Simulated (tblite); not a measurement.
# Geometry relaxation of C₅H₁₀ClOSi (part 2 of 2)

C₅H₁₀ClOSi, multiplicity 2; GFN2-xTB geometry optimisation, gas phase (tblite 0.8.0). It belongs to a series of runs on one base structure; here: H removed from Si.

### Trajectory as extended XYZ, continued
```
18
Properties=species:S:1:pos:R:3:forces:R:3 step=90 energy=-710.59475
C     2.7415   -0.4705   -0.2476    0.0090  -0.0050  -0.0090
C     1.5296   -0.9715   -0.3993    0.0040   0.0040  -0.0290
C     0.3288   -0.1449   -0.6998   -0.0030   0.0130   0.0170
Cl   -0.3791   -0.7354   -2.2384    0.0450  -0.0220   0.0020
C    -0.7501   -0.2330    0.3884   -0.0390   0.0010   0.0080
C    -0.1588    0.1251    1.7531    0.0000  -0.0010   0.0020
O    -1.8033    0.6269    0.1372   -0.0290   0.0000  -0.0100
Si   -2.7745    0.8823   -1.1597    0.0420  -0.0050   0.0240
H     2.9286    0.5874   -0.3233    0.0180   0.0120  -0.0060
H     3.5917   -1.0950   -0.0370    0.0080  -0.0070   0.0080
H     1.3504   -2.0359   -0.3343   -0.0050   0.0060   0.0270
H     0.5903    0.9043   -0.8563    0.0060   0.0070  -0.0300
H    -1.1224   -1.2700    0.4164   -0.0340  -0.0100   0.0020
H     0.6139   -0.5849    2.0350   -0.0090   0.0180  -0.0090
H     0.2648    1.1272    1.7247   -0.0160  -0.0380  -0.0110
H    -0.9542    0.1061    2.4944    0.0210   0.0080  -0.0120
H    -2.1158    1.6798   -2.1886   -0.0100   0.0190   0.0130
H    -3.8901    1.5083   -0.4764   -0.0090   0.0000   0.0120
18
Properties=species:S:1:pos:R:3:forces:R:3 step=103 energy=-710.59827
C     2.7428   -0.4515   -0.2563   -0.0030  -0.0030  -0.0180
C     1.5310   -0.9585   -0.3892   -0.0180  -0.0090   0.0040
C     0.3151   -0.1566   -0.6993   -0.0010   0.0020  -0.0050
Cl   -0.3706   -0.7877   -2.2327   -0.0050   0.0060   0.0000
C    -0.7639   -0.2499    0.3902    0.0090  -0.0170   0.0020
C    -0.1616    0.1159    1.7478   -0.0030   0.0000   0.0060
O    -1.8260    0.5996    0.1459    0.0210   0.0110   0.0100
Si   -2.7535    0.9059   -1.1680   -0.0220   0.0150  -0.0240
H     2.9344    0.6044   -0.3514   -0.0110   0.0020  -0.0140
H     3.5935   -1.0751   -0.0439    0.0050   0.0050   0.0130
H     1.3586   -2.0223   -0.2993    0.0100  -0.0040   0.0200
H     0.5550    0.8940   -0.8775    0.0140   0.0150   0.0020
H    -1.1341   -1.2875    0.4221    0.0000  -0.0160   0.0030
H     0.5940   -0.6073    2.0407    0.0010   0.0130  -0.0080
H     0.2863    1.1055    1.6977    0.0050  -0.0060   0.0020
H    -0.9522    0.1332    2.4931   -0.0110  -0.0090  -0.0050
H    -2.0630    1.7489   -2.1399   -0.0050  -0.0030   0.0200
H    -3.8944    1.4956   -0.4918    0.0140  -0.0030  -0.0080
18
Properties=species:S:1:pos:R:3:forces:R:3 step=116 energy=-710.60012
C     2.7384   -0.4404   -0.2711    0.0120   0.0040  -0.0080
C     1.5291   -0.9605   -0.3750    0.0160   0.0010  -0.0010
C     0.3111   -0.1689   -0.7026    0.0120  -0.0040   0.0100
Cl   -0.3721   -0.8078   -2.2337    0.0040   0.0000   0.0020
C    -0.7670   -0.2624    0.3867   -0.0040   0.0050   0.0100
C    -0.1654    0.1065    1.7438   -0.0030   0.0050   0.0090
O    -1.8312    0.5850    0.1450   -0.0070   0.0040   0.0010
Si   -2.7398    0.9262   -1.1735    0.0040  -0.0050  -0.0060
H     2.9194    0.6123   -0.4146   -0.0060  -0.0110  -0.0080
H     3.5968   -1.0446   -0.0330   -0.0120   0.0020  -0.0050
H     1.3641   -2.0202   -0.2349   -0.0080   0.0090  -0.0030
H     0.5519    0.8812   -0.8867   -0.0100  -0.0030   0.0060
H    -1.1350   -1.3011    0.4208   -0.0010  -0.0040  -0.0030
H     0.5891   -0.6163    2.0400    0.0010   0.0070   0.0000
H     0.2841    1.0953    1.6921    0.0010  -0.0060  -0.0010
H    -0.9583    0.1270    2.4865   -0.0060  -0.0100   0.0030
H    -2.0297    1.8027   -2.0991    0.0060   0.0020  -0.0100
H    -3.8942    1.4925   -0.5023    0.0010   0.0020   0.0030
18
Properties=species:S:1:pos:R:3:forces:R:3 step=129 energy=-710.60112
C     2.7442   -0.4382   -0.2966    0.0050  -0.0070  -0.0180
C     1.5316   -0.9562   -0.3622   -0.0030   0.0030   0.0060
C     0.3124   -0.1683   -0.6907   -0.0070  -0.0060   0.0010
Cl   -0.3607   -0.8115   -2.2256    0.0030   0.0170  -0.0010
C    -0.7721   -0.2670    0.3911    0.0030   0.0000  -0.0030
C    -0.1792    0.1002    1.7530   -0.0100  -0.0060   0.0010
O    -1.8350    0.5799    0.1419    0.0040   0.0050   0.0150
Si   -2.7280    0.9328   -1.1840   -0.0030   0.0050   0.0090
H     2.9263    0.6070   -0.4812   -0.0050   0.0200   0.0080
H     3.6042   -1.0371   -0.0555    0.0180  -0.0220  -0.0040
H     1.3622   -2.0107   -0.1918    0.0070   0.0040   0.0090
H     0.5487    0.8838   -0.8699   -0.0080  -0.0140  -0.0160
H    -1.1422   -1.3057    0.4187    0.0210   0.0060   0.0090
H     0.5903   -0.6090    2.0440   -0.0080   0.0020  -0.0090
H     0.2513    1.0981    1.7105   -0.0100  -0.0080   0.0000
H    -0.9732    0.0962    2.4946   -0.0020   0.0040   0.0060
H    -2.0109    1.8130   -2.1022    0.0040  -0.0110   0.0060
H    -3.8786    1.4990   -0.5058   -0.0090   0.0080  -0.0180
18
Properties=species:S:1:pos:R:3:forces:R:3 step=142 energy=-710.60242
C     2.7526   -0.4343   -0.3404    0.0010   0.0040   0.0010
C     1.5351   -0.9454   -0.3469    0.0060  -0.0020  -0.0030
C     0.3100   -0.1653   -0.6731    0.0020  -0.0020   0.0060
Cl   -0.3502   -0.8115   -2.2134    0.0020   0.0010  -0.0010
C    -0.7796   -0.2753    0.4018   -0.0020   0.0020   0.0040
C    -0.2017    0.0918    1.7699    0.0040   0.0040  -0.0010
O    -1.8498    0.5620    0.1494   -0.0030  -0.0040  -0.0070
Si   -2.7093    0.9394   -1.1925    0.0030  -0.0050   0.0080
H     2.9327    0.6054   -0.5586    0.0010  -0.0020  -0.0030
H     3.6176   -1.0329   -0.1132   -0.0060   0.0020   0.0020
H     1.3685   -1.9933   -0.1378   -0.0020  -0.0020  -0.0020
H     0.5385    0.8877   -0.8550   -0.0020  -0.0020   0.0030
H    -1.1370   -1.3183    0.4248   -0.0050   0.0020   0.0010
H     0.5796   -0.6049    2.0587   -0.0020  -0.0010  -0.0020
H     0.2095    1.0979    1.7369    0.0000   0.0020   0.0010
H    -0.9989    0.0680    2.5082    0.0020  -0.0020  -0.0060
H    -1.9600    1.8138   -2.0900    0.0030   0.0000   0.0010
H    -3.8665    1.5214   -0.5404   -0.0030   0.0040   0.0000
```

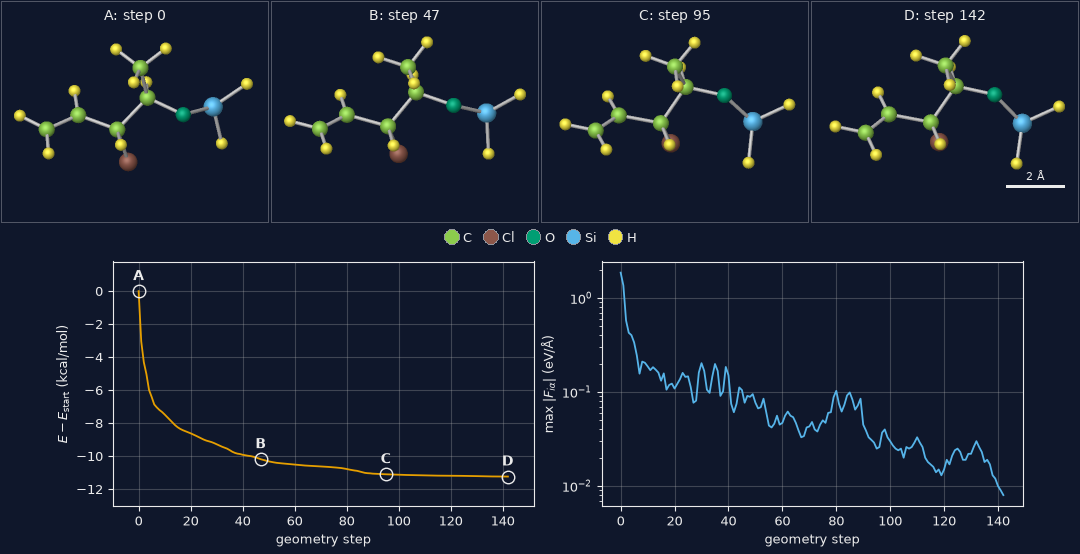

Fig. 1: Frames of the relaxation (ball-and-stick view, seen at a tilt) above the curves, on which the letters mark them (steps are counted from 0).

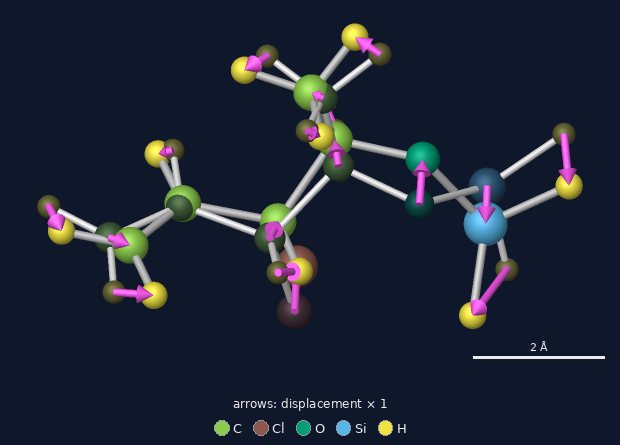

Fig. 2: Start (faint) and end (solid) with the displacements as pink arrows, at true length (ball-and-stick view, seen at a tilt). The two geometries are laid on each other by the best rigid fit. Over 142 geometry steps the energy falls by 11.2 kcal/mol. Largest force component: 1.9 eV/Å at the start, 0.008 eV/Å at the end. The atom that moves furthest after the best rigid fit is H17 (1.45 Å). By element the largest moves are H 1.45 Å, Cl 0.99 Å, O 0.75 Å, Si 0.59 Å, C 0.50 Å. Distances before and after: O7–Si8 1.694 → 1.638 Å, C6–H15 1.138 → 1.087 Å, C6–H16 1.115 → 1.087 Å, C6–H14 1.113 → 1.086 Å. Among the angles that change: C5–O7–Si8 115.0° → 134.1°, O7–Si8–H18 114.2° → 98.2°, H9–C1–H10 122.5° → 116.4°. (Atoms are counted from 1 in the order of the input.)

This output came from the following input.

### Input file
```
{"job": {"kind": "relax", "xc": "GFN2-xTB", "basis": "xTB"}, "charge": 0, "multiplicity": 2}
C      2.921500    -0.786300    -0.324000
C      1.584900    -0.908400    -0.312900
C      0.654000     0.175200    -0.626600
Cl     0.164200    -0.020400    -2.339600
C     -0.622900     0.117700     0.204700
C     -0.327700     0.228000     1.678600
O     -1.470300     1.106300    -0.242300
Si    -2.963400     0.560000    -0.828000
H      3.397800     0.157000    -0.587400
H      3.485100    -1.663000    -0.058200
H      1.168300    -1.876600    -0.033400
H      1.083400     1.183200    -0.491200
H     -1.132400    -0.860400     0.068200
H      0.070400    -0.752500     2.024400
H      0.416300     1.067500     1.871000
H     -1.254600     0.420900     2.268300
H     -3.075900     0.879300    -2.254300
H     -4.107400     0.978900    -0.029300
```

The first line tells a small driver script what to run in tblite; the rest is the geometry in Å.

Launched with:
```bash
OMP_NUM_THREADS=1 python <driver script> task.json out
```

### Summary

```csv
quantity,value
outcome,converged
total energy,−710.6024 eV
hardware,"1 CPU thread, shared host"
wall time,0.98 s
peak memory,0.18 GiB
```

Hardware used: one thread of Arm Neoverse V2. The machine was shared with other jobs.
